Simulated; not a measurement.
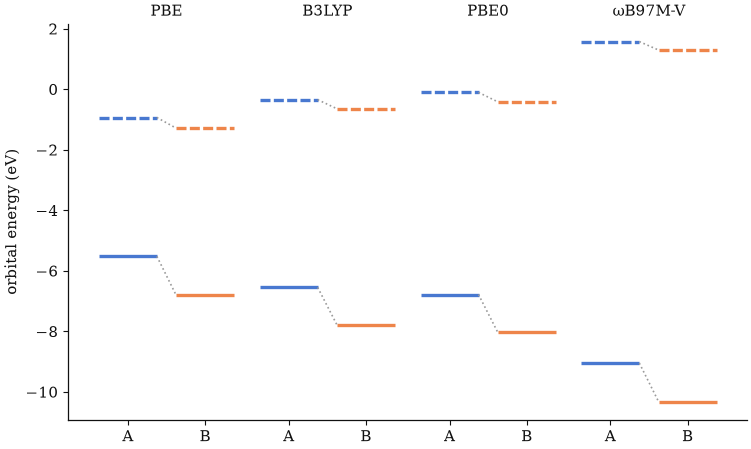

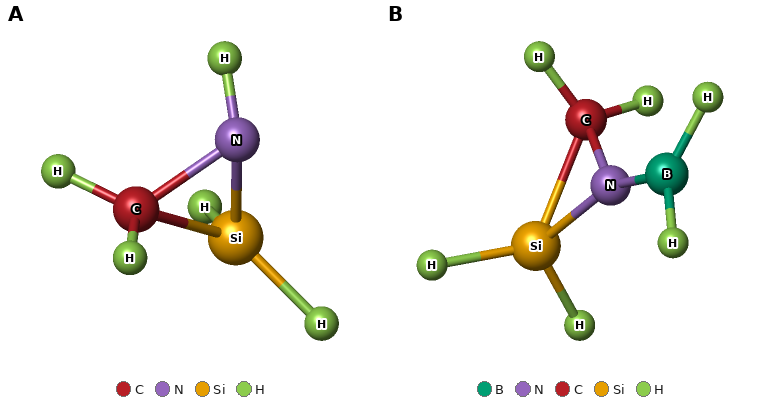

One change: A, CH₅NSi (SMILES C1N[SiH2]1), becomes B, CH₆BNSi (SMILES BN1C[SiH2]1). H on N is replaced by BH₂. HOMO (solid) and LUMO (dashed) computed in def2-TZVPP at PBE0-D4/def2-TZVP geometries, both minima by their frequencies, gas phase. Empty levels above zero depend strongly on the basis.

> What does the change do to HOMO and LUMO?

PBE: the HOMO falls by 1.29 eV, the LUMO falls by 0.35 eV, and the separation goes from 4.59 to 5.52 eV. B3LYP: the HOMO falls by 1.24 eV, the LUMO falls by 0.30 eV, and the separation goes from 6.20 to 7.14 eV. PBE0: the HOMO falls by 1.25 eV, the LUMO falls by 0.31 eV, and the separation goes from 6.68 to 7.62 eV. ωB97M-V: the HOMO falls by 1.28 eV, the LUMO falls by 0.28 eV, and the separation goes from 10.62 to 11.62 eV.

> Do the functionals agree on the effect?

They agree on the direction for both levels; the HOMO shift lies between −1.29 and −1.24 eV and the LUMO shift between −0.35 and −0.28 eV, while the separations themselves differ by up to 6.1 eV between functionals.
